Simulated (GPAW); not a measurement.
## Collinear magnetic orders of linear Fe chain, spacing 2.458 A with GPAW

A self-consistent run ends on one state, which hangs on the start. Several orders of linear Fe chain, spacing 2.458 A are started in GPAW and their energies compared.

Calculated with GPAW 26.7.0; LDA; plane waves with GPAW's PAW setups, scalar-relativistic.

**1. The structure**

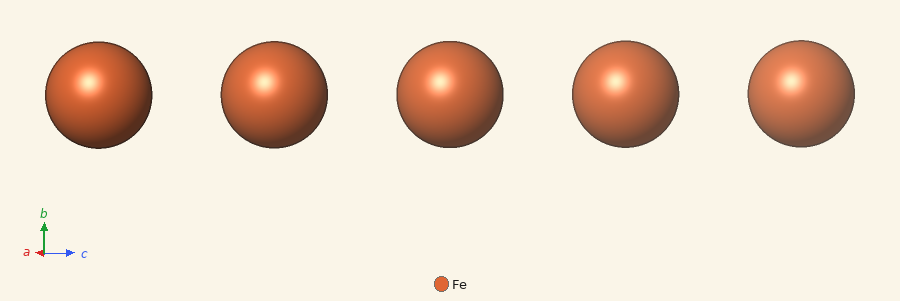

The cell as given, from the side, with the c axis across the page (iron orange). 1×1×4 cells are drawn. Some periodic images of atoms are drawn too.

The cell holds 1 atom: 1 Fe. Its edges and angles: a = 12.000 Å, b = 12.000 Å, c = 2.458 Å, α = 90.0°, β = 90.0°, γ = 90.0°. model lattice. Vacuum lies along a and b. The structure's axis is c.

Structure file:

```
Fe
1.0
    12.00000    0.00000    0.00000
     0.00000   12.00000    0.00000
     0.00000    0.00000    2.45800
Fe
1
Cartesian
  6.0000 6.0000 0.0000
```

**2. Start 1: ferro +**

Parallel moments need no larger cell; this start tests for a ferromagnetic state only.

order1.py

```python
import json
import numpy as np
from ase import Atoms
from ase.parallel import paropen, parprint
from gpaw import GPAW

atoms = Atoms(['Fe'],
    cell=[[12.0, 0.0, 0.0],
         [0.0, 12.0, 0.0],
         [0.0, 0.0, 2.458]],
    scaled_positions=[[0.5, 0.5, 0.0]],
    pbc=True,
    magmoms=[2.8])
atoms.calc = GPAW(mode={'name': 'pw', 'ecut': 550},
    xc='LDA',
    kpts={'size': (1, 1, 12), 'gamma': True},
    occupations={'name': 'fermi-dirac', 'width': 0.1},
    convergence={'density': 1e-05, 'energy': 1e-05},
    maxiter=200,
    txt='order1.txt')
e = atoms.get_potential_energy(force_consistent=True)
res = {'free_energy': e, 'energy_sigma0': atoms.get_potential_energy(), 'fermi_energy': atoms.calc.get_fermi_level()}
res['moments'] = atoms.get_magnetic_moments().tolist()
res['total'] = atoms.get_magnetic_moment()
parprint('site moments (muB):', np.round(res['moments'], 3))
parprint(f"total moment: {res['total']:.3f} muB")
parprint(f'free energy: {e:.6f} eV')
atoms.calc.write('order1.gpw')
with paropen('results.json', 'w') as f:
    json.dump(res, f)
```

Started as:

```bash
OMP_NUM_THREADS=1 python3 order1.py > order1.log
```

Numbers of over 12 decimals in the logs are rounded to 6 here.

Log:

```text
site moments (muB): [3.088]
total moment: 3.493 muB
free energy: -5.930992 eV

--- order1.txt ---
Input parameters:
  mode=PW(ecut=550),
  convergence={'density': 1e-05, 'energy': 1e-05},
  kpts=MonkhorstPack(size=(1, 1, 12), gamma=True),
  maxiter=200,
  occupations=Occupations(name='fermi-dirac', width=0.1),
  xc=XC(name='LDA')

Diagonalizing LCAO Hamiltonian
Converting LCAO to pw mode
        .----------------------------.
       /|                            |
      / |                            |
     /  .----------------------------.
    /  /                            /
   /  /                            /
  /  /                            /
 *  /              Fe            /
 | /                            /
 |/                            /
 *----------------------------*

Atoms  # Å, Bohr magnetons
|   | symbol |        x |        y |        z |    initial magnetic moments |
|---|--------|----------|----------|----------|-----------------------------|
| 0 |     Fe | 6.000000 | 6.000000 | 0.000000 | ( 0.0000,  0.0000,  2.8000) |

Unit cell  # Å
| periodic |         x |         y |        z |   lengths |    angles |
|----------|-----------|-----------|----------|-----------|-----------|
|      yes | 12.000000 |  0.000000 | 0.000000 | 12.000000 | 90.000000 |
|      yes |  0.000000 | 12.000000 | 0.000000 | 12.000000 | 90.000000 |
|      yes |  0.000000 |  0.000000 | 2.458000 |  2.458000 | 90.000000 |

Number of symmetries: 16

BZ-sampling:
  Number of BZ points: 12
  Number of IBZ points: 7

  Monkhorst-Pack size: [1, 1, 12]
  Monkhorst-Pack shift: [0.0, 0.0, 0.041667]

K-points  # in reciprocal-cell coordinates
|   |                                coordinates |     weight |
|---|--------------------------------------------|------------|
| 0 | (  0.00000000,   0.00000000,  -0.00000000) | 0.08333333 |
| 1 | (  0.00000000,   0.00000000,   0.08333333) | 0.16666667 |
| 2 | (  0.00000000,   0.00000000,   0.16666667) | 0.16666667 |
| 3 | (  0.00000000,   0.00000000,   0.25000000) | 0.16666667 |
| 4 | (  0.00000000,   0.00000000,   0.33333333) | 0.16666667 |
| 5 | (  0.00000000,   0.00000000,   0.41666667) | 0.16666667 |
| 6 | (  0.00000000,   0.00000000,   0.50000000) | 0.08333333 |

Plane wave coefficients: 10402
Cutoff: 550.0 eV

Spin-components: 2 (collinear spins)
Bands:           9
Projectors:      6
Spin-degeneracy: 1
Datatype:        complex128

Parallelization:
  kpt:    1
  domain: 1
  band:   1

Density:
  Valence electrons: 8.0
  Components: 2
  Grid points: [70 70 14]
  Charge: 0.0  # |e|

Potential:
  Grid points: [70 70 14]

species:
  Fe:
    name:    Iron
    Z:       26.0
    valence: 8
    core:    18
    charge:  0.0  # [|e|]
    compensation charges:
      type: gauss
      rc: 0.33  # [Å]
      lmax: 2
    cutoffs:
      filter: 2.06  # [Å]
      core: 2.67  # [Å]
    projectors
    | kind |    occ | energy [eV] | rcut [Å] |
    |------|--------|-------------|----------|
    |   4s |  2.000 |      -5.481 |    1.164 |
    |   4p |  0.000 |      -1.431 |    1.058 |
    |   3d |  6.000 |      -7.753 |    1.058 |
    |    s |        |      21.730 |    1.164 |
    |    p |        |      25.780 |    1.058 |
    |    d |        |      19.459 |    1.058 |

    Using partial waves for Fe as LCAO basis

Reference energy: -34557.939371  # eV

eigensolver:
  PPCG
  Converge bands: occupied
  niter=2

density mixing:
  MSR1-Mixer
  Pratt-step length: 0.05
  Maximum mixing coefficient: 0.75
  Old densities: 10
  SVD Regularization: 0.005
  Good broyden scale: 1.0
  Trust region scale: 1.0
  Backstep threshold: 4.0
  History deletion threshold: 6.0
  Fourier metric: weight=20.0, sigma=0.015

occupation numbers:
  Fermi-Dirac:
    width: 0.1000  # eV

poisson solver:
  ecut: 4400.0  # eV

xc functional:
  name: None

convergence criteria:
- Maximum integral of absolute [dens]ity change: 1e-05 electrons / valence electron
- Maximum [total energy] change in last 3 cyles: 1e-05 eV / valence electron
- Maximum integral of absolute [eigenst]ate change: 4e-08 eV^2 / valence electron
maximum number of iterations: 200

SCF iterations
|iter     |      energy | eigst |  dens |  magmom |
|---------|-------------|-------|-------|---------|
|iter:   1|       0s |   -6.565402 | +0.21 |       |  +2.8044|
|iter:   2|       0s |   -6.259912 | -0.92 | -0.60 |  +2.8209|
|iter:   3|       1s |   -5.850551 | -0.54 | -0.67 |  +2.9488|
|iter:   4|       1s |   -5.853208 | -1.55 | -0.95 |  +3.1696|
|iter:   5|       2s |   -5.870829 | -1.94 | -1.25 |  +3.3875|
|iter:   6|       3s |   -5.875344 | -2.91 | -1.74 |  +3.4918|
|iter:   7|       3s |   -5.875302 | -3.60 | -2.57 |  +3.4948|
|iter:   8|       4s |   -5.875314c| -3.87 | -3.05 |  +3.4927|
|iter:   9|       5s |   -5.875317c| -4.24 | -3.39 |  +3.4931|
|iter:  10|       5s |   -5.875321c| -4.67 | -3.75 |  +3.4926|
|iter:  11|       6s |   -5.875324c| -4.90 | -4.23 |  +3.4926|
|iter:  12|       7s |   -5.875324c| -5.30 | -4.57 |  +3.4926|
|iter:  13|       7s |   -5.875324c| -5.47 | -4.87 |  +3.4926|
|iter:  14|       8s |   -5.875323c| -5.96 | -4.88 |  +3.4926|
|iter:  15|       8s |   -5.875324c| -6.23 | -5.02c|  +3.4926|
|iter:  16|       9s |   -5.875323c| -6.55 | -5.19c|  +3.4926|
|iter:  17|       9s |   -5.875324c| -6.77 | -5.56c|  +3.4926|
|iter:  18|      10s |   -5.875323c| -7.17 | -5.28c|  +3.4926|
|iter:  19|      10s |   -5.875323c| -7.44c| -5.48c|  +3.4926|

Converged in 19 steps
Energy contributions relative to reference atoms: (reference = -34557.939371)

Energy contributions:
  Kinetic:          13.338233
  Coulomb:         -10.989995
  Zero:             -0.044198
  External:          0.000000
  Xc:               -8.123695
  Entropy:          -0.111337
  Spinorbit:         0.000000
  ----------------------------
  Free energy:      -5.930992
  Extrapolated:     -5.875323

dipole moment: (-0.000060, -0.000060, -5.973154)  # |e|*Ang

Total magnetic moment: (0.000000, 0.000000, 3.492600)

Local magnetic moments
|        x |        y |        z |
|----------|----------|----------|
| 0.000000 | 0.000000 | 3.088448 |  # Fe   0

Fermi level: -3.757
Eigenvalues  # (at kpt = [0.000, 0.000, -0.000])
| band index |      eig [eV] | occ [0-1] |      eig [eV] | occ [0-1] |
|------------|---------------|-----------|---------------|-----------|
|          0 |        -8.100 |     1.000 |        -6.698 |     1.000 |
|          1 |        -6.718 |     1.000 |        -4.183 |     0.986 |
|          2 |        -6.717 |     1.000 |        -3.763 |     0.516 |
|          3 |        -6.142 |     1.000 |        -3.762 |     0.514 |
|          4 |        -5.172 |     1.000 |        -2.322 |     0.000 |
|          5 |        -5.172 |     1.000 |        -2.322 |     0.000 |
|          6 |        -2.368 |     0.000 |        -1.900 |     0.000 |
|          7 |        -2.368 |     0.000 |        -1.900 |     0.000 |
|          8 |         0.142 |     0.000 |         0.213 |     0.000 |

No gap
No difference between direct/indirect transitions
```

The job ended after 13 s (1 MPI rank of AMD EPYC 9R45, shared host; peak memory 0.32 GiB).

Spin moment in the augmentation sphere by atom:

```
atom  spin moment in the augmentation sphere (μB)
 Fe1                                         3.09
```

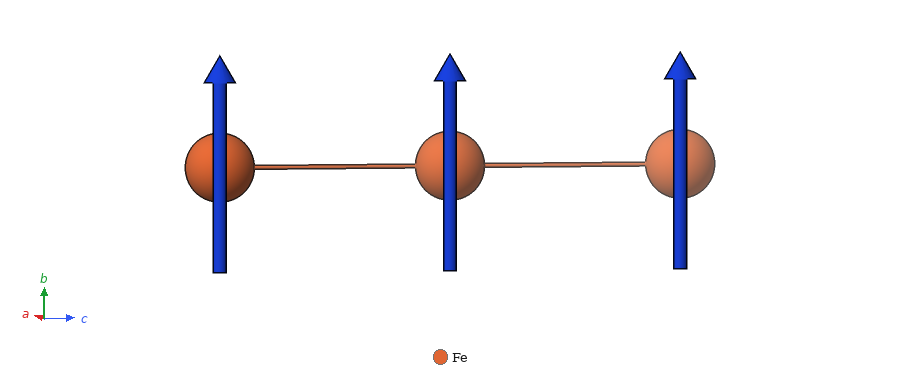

Spin moment in the augmentation sphere as arrows, the longest 3.09 μB. Up and down stand for the sign. Arrows give size and sign along the axis of quantisation, drawn up and down the page. 1×1×2 cells are drawn. Some periodic images of atoms are drawn too.

Read from the output:

| Property | Result |
| --- | --- |
| magnetization | 3.493 μB |
| final state | ferromagnetic |

After 19 cycles the largest moment stands at 3.09 μB.

[end of part 1 of 2]

[Logs and program files are shortened in this print: banners, set-up blocks, solver, clock and traceback lines can be left out without a mark of their own.]

[Logs are printed without paths, hosts, clocks, repeated set-up lines and the standing remarks that a program may print on its own settings, such as how far it seeks lower states.]

[Hosts, paths, dates, database ids (printed as entryN), source tags and the programs' standing remarks are cut or masked in the printed files.]

[Where a cell is said to come from a database of computed structures, the database is the Materials Project.]
